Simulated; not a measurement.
**Quasiparticle gap of MoSSe/MoSSe (multilayer of trigonal-prismatic sheets)**

Aim: the quasiparticle gap of MoSSe/MoSSe (multilayer of trigonal-prismatic sheets), starting from PBE.

Program: an electronic-structure code. Level of theory: PBE, then G0W0 on it, plane waves, PAW. Results are calculated unless marked as measured.

## 1. The starting structure

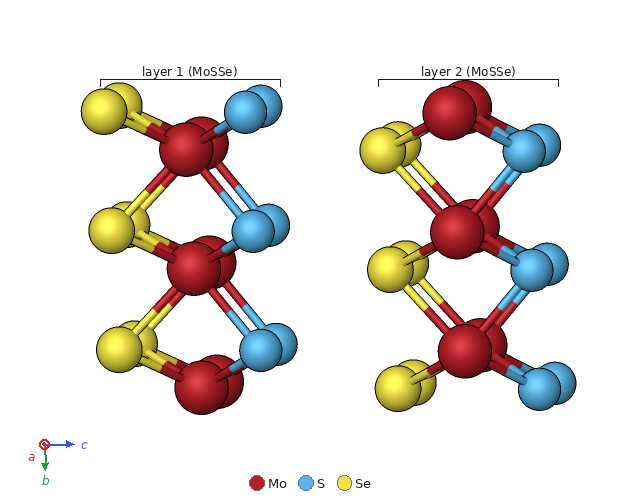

Start, viewed from the side, with the c axis across the page; molybdenum red, sulfur blue, selenium yellow. 2×3×1 cells are drawn.

The cell holds 6 atoms: 2 Mo, 2 S and 2 Se. Cell: a = 3.214 Å, b = 3.214 Å, c = 42.100 Å, α = 90.0°, β = 90.0°, γ = 120.0°. Regions: layer 1 (MoSSe), 3 atoms (1 Mo, 1 S and 1 Se); layer 2 (MoSSe), 3 atoms (1 Mo, 1 S and 1 Se). Vacuum lies along c.

The structure was relaxed with PBE-D3(BJ). The runs that relaxed it are not among those shown. The Coulomb interaction is cut off across the vacuum.

## 2. Bands along the symmetry lines

Levels along a band path, at the cheap level, show where the edges lie and whether the meshes to come will hold them.

This step: DFT, PBE, plane waves, PAW; PAW set soft_1.

input.yaml reads:

```yaml
crystal:
  lattice:
    - [3.2141755391, 0.0, 0.0]
    - [-1.6070877696, 2.7835576691, 0.0]
    - [0.0, 0.0, 42.1]
  atoms:
    - { symbol: Mo, position: [0.3333333333, 0.6666666667, 0.4283085955] }
    - { symbol: S, position: [0.6666666667, 0.3333333333, 0.4647257967] }
    - { symbol: Se, position: [0.6666666667, 0.3333333333, 0.387709423] }
    - { symbol: Mo, position: [0.6666666667, 0.3333333333, 0.5758480791] }
    - { symbol: S, position: [0.3333333333, 0.6666666667, 0.612290577] }
    - { symbol: Se, position: [0.3333333333, 0.6666666667, 0.5352626434] }
  periodic: [true, true, false]
kpoints:
  mp_grid: { grid: [9, 9, 1] }
  band_path:
    path:
      - [0, 0, 0]
      - [0.5, 0, 0]
      - [0.3333333333333, 0.3333333333333, 0]
      - [0, 0, 0]
    npoints: 10
hamiltonian:
  xc: pbe
  pseudopotentials: { kind: paw, paw: { folder: soft_1 } }
scf:
  occupations: { method: fermi_dirac, width: 0.02 }
  n_extra_bands: 6
output:
  eigenvalues: true
  write_density: true
  write_potential: true
  elf: true
  volumetric_format: npy
```

Run with:

```
> dft run input.yaml --threads 2 --pin off --max-ram 73728MiB --backend cuda --events-out ev --progress --plain --runs-dir out --devices 1 --max-vram 13GiB
```

Numbers of over 12 decimals in the logs are rounded to 6 here.

What it wrote:

```text
scf.n_extra_bands = 6 over 36 filled bands (N_el = 72.0): the run solves 42 bands
GPUs: using 1 of 1 available (devices: 1).
Engine: dft, x86_64-unknown-linux-gnu
Pseudopotentials: kind: paw
Pseudopotential: Mo, paw, valence charge 14, recommended cutoff 420 eV (normal), soft_1/Mo.paw
Pseudopotential: S, paw, valence charge 6, recommended cutoff 420 eV (normal), soft_1/S.paw
Pseudopotential: Se, paw, valence charge 16, recommended cutoff 420 eV (normal), soft_1/Se.paw
Functional definition: PBE
  parameter kappa = 0.804
  parameter beta = 0.066725
  exchange = pbe_x(kappa = kappa, mu = beta*pi^2/3)
  correlation = pbe_c(beta = beta)
device memory: the entry about to start is reckoned to put 4.3 GiB on a device that reports 33.2 GiB free (of which the cap on the GPU budget leaves the run 13.0 GiB)
GPU FFT provider: cuFFT
GPU libraries: cuBLAS 13.8.2, cuFFT 12.4.0, cuSOLVER 12.3.4
Crystal: 6 atoms, lattice volume = 376.662 Å³
Basis set: ecut = 420 eV, 7473 PW (Γ)
Bands: 42, of which v1, the nominal top of the filled ones, is band 36 counted from 1 (35 counted from 0)
Symmetry: 6 space group operations
Space group: P3m1 (ITA 156), of the structure as read, at distance tolerance 7.2e-5 Å
k-points: 12 of 81 (time reversal used)
Non-local potential: Mo, projectors of the file, l = 0: 3, l = 1: 2, l = 2: 2, l = 3: 1
Non-local potential: S, projectors of the file, l = 0: 2, l = 1: 2, l = 2: 1
Non-local potential: Se, projectors of the file, l = 0: 2, l = 1: 2, l = 2: 3, l = 3: 1
PAW form: soft (Blöchl's): semilocal exchange-correlation on the pseudo side does not see the compensation charge
PAW one-centre angular grid: Mo, 590 points (default); XC on 64 Gauss nodes
PAW one-centre angular grid: S, 110 points (default); XC on 64 Gauss nodes
PAW one-centre angular grid: Se, 590 points (default); XC on 64 Gauss nodes
Initial density: superposition of atomic densities (neutral atoms: chi_scale 0, normalization atom)
Initial wavefunctions: pseudopotential atomic-orbital guess
GPU buffer pool allocated for 165888 grid points (all kernels)
GPU transforms: local potential and band sums: pruned to the plane-wave sphere, on 24×24×288
Functional: x = pbe(κ = 0.804, μ = 0.219515), c = pbe(β = 0.066725)
SCF iter   1: F=—  HF=-22661.419807 eV  |F-HF|=—  |Δ(HF+E_count)|=         —  Δρ=4.30e-2  dr2=1.09e1  ethr=3.10e-3  ⟨swp⟩=15.8  Hψ=3330  notcnv=0
preconditioner: auto → Resta (q_TF=auto, 2.071 Å⁻¹)  ε∞=2.9  [insulator: Δε(μ)=1.226 eV  Ē_g=8.349 eV  σ=0.020 eV  W_gap=1.00  n_scr=26 (ndim 8)  ℏωp=11.5 eV  f_vac=0.687  D(μ)=0.00/eV (n_scr^D=0)  ε∞_Penn≈2.9  vacuum switching on, ρ_ref=5.1e-3 e/Å³]
SCF iter   2: F=—  HF=-22660.087882 eV  |F-HF|=—  |Δ(HF+E_count)|=    1.33e0  Δρ=2.63e-2  dr2=8.81e0  ethr=3.10e-3  ⟨swp⟩=4.9  Hψ=1421  notcnv=0  defer=18
preconditioner: auto → LDOS  [insulator: Δε(μ)=0.080 eV  Ē_g=7.271 eV  σ=0.020 eV  W_gap=0.67  n_scr=26 (ndim 8)  ℏωp=11.5 eV  f_vac=0.688  D(μ)=1.08/eV (n_scr^D=8)  ε∞_Penn≈3.5  β→1.0]
SCF iter   3: F=—  HF=-22659.371197 eV  |F-HF|=—  |Δ(HF+E_count)|=   7.17e-1  Δρ=1.30e-2  dr2=2.93e0  ethr=3.10e-3  ⟨swp⟩=4.8  Hψ=1152  notcnv=0  defer=15
SCF iter   4: F=—  HF=-22659.106075 eV  |F-HF|=—  |Δ(HF+E_count)|=   2.65e-1  Δρ=6.45e-3  dr2=1.14e0  ethr=3.10e-3  ⟨swp⟩=4.1  Hψ=979  notcnv=0  defer=14
SCF iter   5: F=—  HF=-22658.998951 eV  |F-HF|=—  |Δ(HF+E_count)|=   1.07e-1  Δρ=2.97e-3  dr2=1.17e-1  ethr=1.58e-3  ⟨swp⟩=4.1  Hψ=944  notcnv=0  defer=15
SCF iter   6: F=—  HF=-22658.999672 eV  |F-HF|=—  |Δ(HF+E_count)|=   7.22e-4  Δρ=1.84e-3  dr2=8.78e-2  ethr=1.63e-4  ⟨swp⟩=4.2  Hψ=926  notcnv=0  defer=16
SCF iter   7: F=—  HF=-22658.992207 eV  |F-HF|=—  |Δ(HF+E_count)|=   7.47e-3  Δρ=5.18e-4  dr2=5.79e-3  ethr=1.22e-4  ⟨swp⟩=2.8  Hψ=673  notcnv=0  defer=16
SCF iter   8: F=—  HF=-22658.992366 eV  |F-HF|=—  |Δ(HF+E_count)|=   1.59e-4  Δρ=2.50e-4  dr2=2.72e-4  ethr=8.04e-6  ⟨swp⟩=3.4  Hψ=1005  notcnv=0  defer=16
SCF iter   9: F=—  HF=-22658.992289 eV  |F-HF|=—  |Δ(HF+E_count)|=   7.70e-5  Δρ=1.67e-4  dr2=3.65e-4  ethr=3.78e-7  ⟨swp⟩=3.2  Hψ=1096  notcnv=0  defer=16
SCF iter  10: F=—  HF=-22658.992318 eV  |F-HF|=—  |Δ(HF+E_count)|=   2.95e-5  Δρ=7.70e-5  dr2=9.12e-5  ethr=3.78e-7  ⟨swp⟩=2.8  Hψ=800  notcnv=0  defer=15
SCF iter  11: F=—  HF=-22658.992567 eV  |F-HF|=—  |Δ(HF+E_count)|=   2.49e-4  Δρ=1.86e-5  dr2=1.97e-6  ethr=1.27e-7  ⟨swp⟩=2.9  Hψ=792  notcnv=0  defer=15
SCF iter  12: F=—  HF=-22658.992567 eV  |F-HF|=—  |Δ(HF+E_count)|=   2.85e-7  Δρ=6.13e-6  dr2=1.38e-7  ethr=2.74e-9  ⟨swp⟩=3.8  Hψ=1071  notcnv=0  defer=15
SCF iter  13: F=—  HF=-22658.992567 eV  |F-HF|=—  |Δ(HF+E_count)|=   7.06e-8  Δρ=2.72e-6  dr2=1.71e-7  ethr=1.39e-10  ⟨swp⟩=16.9  Hψ=2058  notcnv=0
SCF iter  14: F=—  HF=-22658.992567 eV  |F-HF|=—  |Δ(HF+E_count)|=  7.97e-10  Δρ=2.18e-6  dr2=1.42e-7  ethr=1.92e-10  ⟨swp⟩=2.7  Hψ=648  notcnv=0
SCF iter  15: F=-22658.992567 eV  HF=-22658.992567 eV  |F-HF|=1.70e-8  |Δ(HF+E_count)|=   1.10e-8  Δρ=1.11e-6  dr2=1.85e-8  ethr=1.39e-10  ⟨swp⟩=2.4  Hψ=1372  notcnv=0
SCF 1 converged in 15 iterations: F = -22658.992567 eV  dr2 = 1.85e-8
  greatest PAW one-centre occupation: 1.000 electrons in one spin orbital (limit 2), on the Se atom at site 5 (counted from 0), in its partial waves of l = 2
device memory: the entry about to start is reckoned to put 2.8 GiB on a device that reports 33.0 GiB free (of which the cap on the GPU budget leaves the run 13.0 GiB)
NSCF: frozen V_eff on 31 k-points
WARN: The output density's exchange-correlation potential varies sharply where the density is thin. Do not read a vacuum level from v_tot or v_xc, or from such a field of the output density. On a cell that repeats whose density bears no net charge and no dipole along the vacuum's axis use v_es (v_loc + v_h of the components); under efield.dipole_correction with no amplitude use v_es + v_field, which holds any externa [...]
SCF converged after 15 iterations
Free energy (F): -22658.992567 eV
Harris-Foulkes:  -22658.992567 eV  (|F-HF|=1.70e-8)
Internal energy: -22658.992567 eV  (E = F + TS)
E sigma→0 (E₀):  -22658.992567 eV
Fermi energy:    -4.709745 eV
--- Per-component energies (eV) ---
  E_band       = -2194.197052
  E_kinetic    = 1279.732189
  E_local      = -357214.354225  (includes V_loc(G=0)·N_el)
  E_nonlocal   = -343.194186
  E_hartree    = 177792.731764
  E_xc         = -702.109509
  E_vxc        = -787.895089  (∫ρ·V_xc dr)
  E_paw        = -11900.362947  (= ΣΔE_a)
  E_vpaw       = -713.942251  (= ΣTr[D̂ρ^β])
  E_aug_tail   = -0.000641  (compensation charges beyond the density's cutoff)
  E_ewald      = 168428.564988
  E_smearing   = -0.000000  (= −TS)
  E_closure    = 0.000000  (closes the sum)
  Σ components = -22658.992567   (vs F -22658.992567, Δ=0.00e0)
--- Band table (eV; the first three rows and the last of 12) ---
  k-point 0: bands = [... 32 lower, -6.4422, -6.4422, -5.7636, -5.1389, -3.0794, -3.0794, -2.7202, -2.7202, ... 2 higher]
  k-point 1: bands = [... 32 lower, -6.6693, -6.4800, -5.7595, -5.3573, -3.3961, -3.1961, -3.0531, -2.7163, ... 2 higher]
  k-point 2: bands = [... 32 lower, -6.7752, -6.7067, -6.3549, -5.8543, -3.9840, -3.4712, -3.3851, -2.8816, ... 2 higher]
  k-point 11: bands = [... 32 lower, -7.9258, -7.4354, -5.9520, -5.3112, -4.2611, -3.6187, -3.2705, -2.5695, ... 2 higher]
```

The job ended after 11 s (1 × NVIDIA H100 80GB HBM3 (shared by 6 runs) with 2 threads of AMD EPYC 7R13 (Zen 3), shared host; peak memory 1 GiB).

In the SCF lines HF is the Harris–Foulkes energy and dr2 the Hartree energy of the density residual, in eV; the loop may stop once dr2 is under the threshold and the program's other checks hold. Hψ counts applications of the Hamiltonian.

This step gave:

```yaml
filled_bands: 36
gap: 0.8709 eV
valence_top_at: Γ
conduction_bottom_at: k = (0.167, 0.167, 0.000)
least_direct_gap: 1.050 eV
cell_height: 42.1 Å
thickness_between_outer_atoms: 9.455 Å
ionisation_potential_top_face: 5.840 eV
electron_affinity_top_face: 4.969 eV
```

The gap is indirect, with the least direct gap 0.18 eV higher.

Electronic bands along the path, in eV, zero at the top of the highest nominally filled band:

```
point  band 33  band 34  band 35  band 36  band 37  band 38  band 39  band 40
    Γ    -1.30    -1.30    -0.62     0.00     2.06     2.06     2.42     2.42
    M    -1.50    -1.47    -0.85    -0.81     1.39     1.77     2.03     2.46
    K    -2.79    -2.30    -0.81    -0.17     0.88     1.52     1.87     2.57
    Γ    -1.30    -1.30    -0.62     0.00     2.06     2.06     2.42     2.42
```

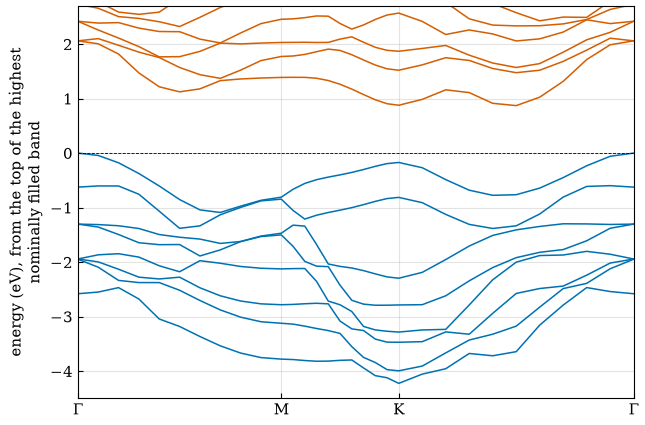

Electronic bands along the path; lines of filled and empty bands in two colours.

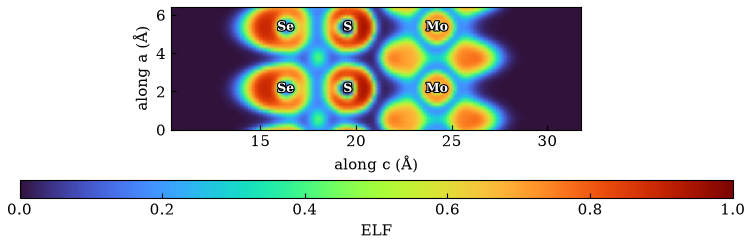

ELF in the ca plane at fractional y = 0.333, with atoms of S and Se and Mo within 0.2 Å of it. It is the smooth field of the valence electrons, not physical close to the nuclei. The far vacuum is left out of the map.

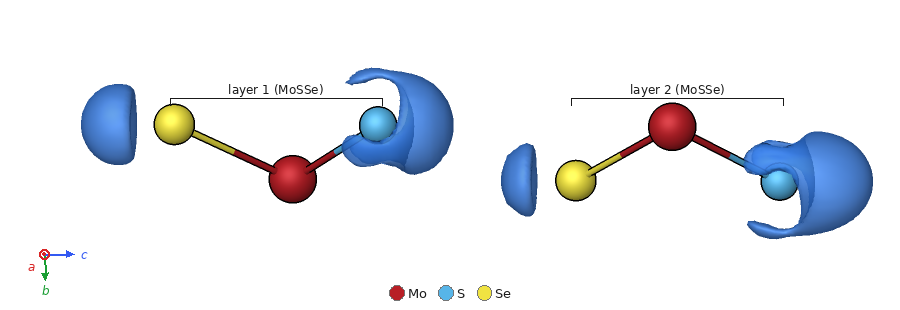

Surface of ELF = 0.85.

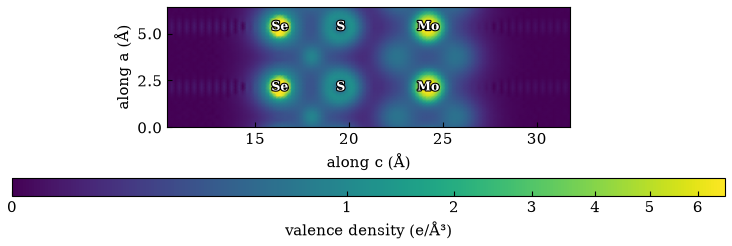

Valence density in the ca plane at fractional y = 0.333, with atoms of S and Se and Mo within 0.2 Å of it. It is the smooth field of the valence electrons, not physical close to the nuclei. The colour scale is stretched toward low values. The far vacuum is left out of the map.

(Continued in part 2 of 2.)

[Paths, hosts, dates, memory and timing lines, banners, echoed tables and standing remarks are left out of the program output.]

[Logs are printed without paths, hosts, clocks, repeated set-up lines and the standing remarks that a program may print on its own settings, such as how far it seeks lower states.]

[Runs of the session that timed out or met a known fault of the program may be left out.]

[Cells called generated may have been cut or substituted from an entry of the Crystallography Open Database or the Materials Project.]

[Hosts, paths, dates, database ids (printed as entryN), source tags and the programs' standing remarks are cut or masked in the printed files.]
